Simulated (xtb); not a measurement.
# Single-point calculation of C$_{2}$H$_{5}$FOSn

C$_{2}$H$_{5}$FOSn, computed with GFN-FF, ALPB solvent water (xtb 6.7.1).

The geometry was optimised with GFN2-xTB.

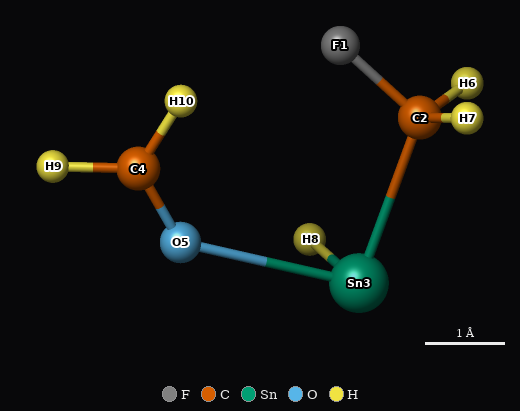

*The structure (ball-and-stick view, seen at a tilt; atoms are numbered from 1 in the order of the input). Sticks mark near contacts.*

Bond lengths as drawn: C–F 1.39 Å, C–H 1.09 to 1.10 Å, C–O 1.20 Å, C–Sn 2.32 Å, H–Sn 1.81 Å and O–Sn 2.41 Å.

## Input file (coord)
```
$coord
     -1.293026203514     -0.795253445026     -2.556383706871  f
     -0.227031696613     -2.915129314370     -1.411738798663  c
      1.542602332793     -2.095177148895      2.522066280448  sn
      0.550288247491      3.803867510782      0.358065306094  c
      1.177677320867      2.428978371549      2.057892852456  o
     -1.748752555729     -4.312298324612     -1.303722053379  h
      1.174559272761     -3.607581658217     -2.774269129041  h
     -1.518451632921     -1.578677204512      3.978308129346  h
      0.400338479502      5.849741705085      0.672704705844  h
      0.099021648930      3.125153475861     -1.537443380473  h
$end
```

Launched with:
```bash
xtb coord --gfnff --alpb water --scc > coord.out
```

## Log
```
* xtb version 6.7.1
   ID    Z sym.   atoms
    1    9 f      1
    2    6 c      2, 4
    3   50 sn     3
    4    8 o      5
    5    1 h      6-10

           -------------------------------------------------
          |                Calculation Setup                |
           -------------------------------------------------

          program call               : xtb coord --gfnff --alpb water --scc
          coordinate file            : coord
          omp threads                :                     1

          ==================== Thresholds ====================
          CN  :   150.00000
          rep :   500.00000
          disp:  2500.00000
          HB1 :   250.00000
          HB2 :   450.00000

          Pauling EN used:
          Z : 1  EN :  2.20
          Z : 6  EN :  2.55
          Z : 8  EN :  3.44
          Z : 9  EN :  3.98
          Z :50  EN :  1.96
          electric field strengths (au): 0.000

           -------------------------------------------------
          |           Force Field Initialization            |
           -------------------------------------------------

          distances ...
          ----------------------------------------
          generating topology and atomic info file ...
          pair mat ...
          computing topology distances matrix with Floyd-Warshall algo ...
          making topology EEQ charges ...
          #fragments for EEQ constrain: 1
          ----------------------------------------
          generating topology and atomic info file ...
          pair mat ...
          computing topology distances matrix with Floyd-Warshall algo ...
          making topology EEQ charges ...
          #fragments for EEQ constrain: 1
          rings ...
          # BATM   34
          # H in HB   3

  atom   neighbors  erfCN metchar sp-hybrid imet pi  qest     coordinates
    1  f       1    0.98   0.00         0    0    0  -0.309   -1.293026   -0.795253   -2.556384
    2  c       4    3.44   0.00         3    0    0   0.035   -0.227032   -2.915129   -1.411739
    3  sn      3    2.40   0.22         3    0    0   0.332    1.542602   -2.095177    2.522066
    4  c       3    2.78   0.00         2    0    1   0.046    0.550288    3.803868    0.358065
    5  o       2    1.62   0.00         2    0    1  -0.353    1.177677    2.428978    2.057893
    6  h       1    0.97   0.00         0    0    0   0.059   -1.748753   -4.312298   -1.303722
    7  h       1    0.97   0.00         0    0    0   0.059    1.174559   -3.607582   -2.774269
    8  h       1    0.91   0.02         0    0    0   0.006   -1.518452   -1.578677    3.978308
    9  h       1    0.97   0.01         0    0    0   0.063    0.400338    5.849742    0.672705
   10  h       1    0.97   0.00         0    0    0   0.063    0.099022    3.125153   -1.537443

          #atoms :   10
          #bonds :   9
          #angl  :   13
          #tors  :   11
          #nmol  :   1
          #optfrag :   1
           -------------------------------------------------
          |                   G F N - F F                   |
          |          A general generic force-field          |
          |                  Version 1.0.3                  |
           -------------------------------------------------
      * Solvation model:               ALPB
        Solvent                        water
        Parameter file                 internal GFN-FF/ALPB
        Dielectric constant                8.0200E+01
        Reference state                gsolv [1 M gas/solution]
        Free energy shift                  3.6494E-04 Eh       2.2900E-01 kcal/mol
        Temperature                        2.9815E+02 K
        Density                            1.0000E+00 kg/L
        Solvent mass                       1.8000E+01 g/mol
        Interaction kernel             P16
        Born radius scaling (c1)           1.5056E+00
        Born radii integrator          GBOBC
        Born offset                        0.0000E+00 a0       0.0000E+00 AA
        H-bond correction              true
        Ion screening                  false
        Surface tension                    1.0000E-05 Eh       1.5569E+01 dyn/cm
        Grid points                               230 per atom
          Number of HB bonds (bound hydrogen)     42
          Number of HB bonds (unbound hydrogen)   12
          Number of XB bonds                      0

 E+G (total)                   0 d,  0 h,  0 min,  0.000 sec
 distance/D3 list               ...        0 min,  0.000 sec (  0.542%)
 non bonded repulsion           ...        0 min,  0.000 sec (  4.709%)
 dCN                            ...        0 min,  0.000 sec (  1.992%)
 EEQ energy and q               ...        0 min,  0.000 sec (  4.661%)
 D3                             ...        0 min,  0.000 sec (  6.773%)
 EEQ gradient                   ...        0 min,  0.000 sec (  6.744%)
 bonds                          ...        0 min,  0.000 sec (  3.890%)
 bend and torsion               ...        0 min,  0.000 sec (  6.693%)
 bonded ATM                     ...        0 min,  0.000 sec (  2.664%)
 HB/XB (incl list setup)        ...        0 min,  0.000 sec (  9.414%)
 GBSA                           ...        0 min,  0.000 sec ( 54.474%)

         :::::::::::::::::::::::::::::::::::::::::::::::::::::
         ::                     SUMMARY                     ::
         :::::::::::::::::::::::::::::::::::::::::::::::::::::
         :: total energy              -1.238341870985 Eh    ::
         :: total w/o Gsolv           -1.227005506693 Eh    ::
         :: total w/o Gsasa/hb        -1.238430697366 Eh    ::
         :: gradient norm              0.125957607033 Eh/a0 ::
         ::.................................................::
         :: bond energy               -1.185222061733 Eh    ::
         :: angle energy               0.002956800722 Eh    ::
         :: torsion energy             0.000531643974 Eh    ::
         :: repulsion energy           0.054096240242 Eh    ::
         :: electrostat energy        -0.093615177680 Eh    ::
         :: dispersion energy         -0.004270331148 Eh    ::
         :: HB energy                 -0.000013556519 Eh    ::
         :: XB energy                  0.000000000000 Eh    ::
         :: bonded atm energy         -0.001469064551 Eh    ::
         :: external energy            0.000000000000 Eh    ::
         :: -> Gsolv                  -0.011336364291 Eh    ::
         ::    -> Gborn               -0.011425190672 Eh    ::
         ::    -> Gsasa                0.001035530537 Eh    ::
         ::    -> Ghb                 -0.001311643411 Eh    ::
         ::    -> Gshift               0.000364939255 Eh    ::
         :: add. restraining           0.000000000000 Eh    ::
         :: total charge              -0.000000000000 e     ::
         :::::::::::::::::::::::::::::::::::::::::::::::::::::

           -------------------------------------------------
          |                Property Printout                |
           -------------------------------------------------

molecular dipole:
                 x           y           z       tot (Debye)
 q only:        0.474      -1.164       0.599       3.538

           -------------------------------------------------
          | TOTAL ENERGY               -1.238341870985 Eh   |
          | GRADIENT NORM               0.125957607033 Eh/α |
           -------------------------------------------------
########################################################################
[WARNING] Runtime exception occurred
-1- gfnff_setup: Could not read topology file.
########################################################################

------------------------------------------------------------------------
------------------------------------------------------------------------
 total:
 *  cpu-time:     0 d,  0 h,  0 min,  0.002 sec
 * ratio c/w:     1.000 speedup
 SCF:
 *  cpu-time:     0 d,  0 h,  0 min,  0.000 sec
 * ratio c/w:     1.001 speedup
```

## Standard error
```
normal termination of xtb
```

## Results in brief

| quantity | value |
| --- | --- |
| outcome | converged |
| total energy | −1.238342 hartree |
| dispersion energy | −0.004270 hartree |
| solvation energy | −0.011336 hartree |
| dipole moment | 3.54 D |
| hardware | 1 thread of Intel Xeon (Granite Rapids), 64 GiB of memory available, shared host |
| peak memory | 0.071 GiB |
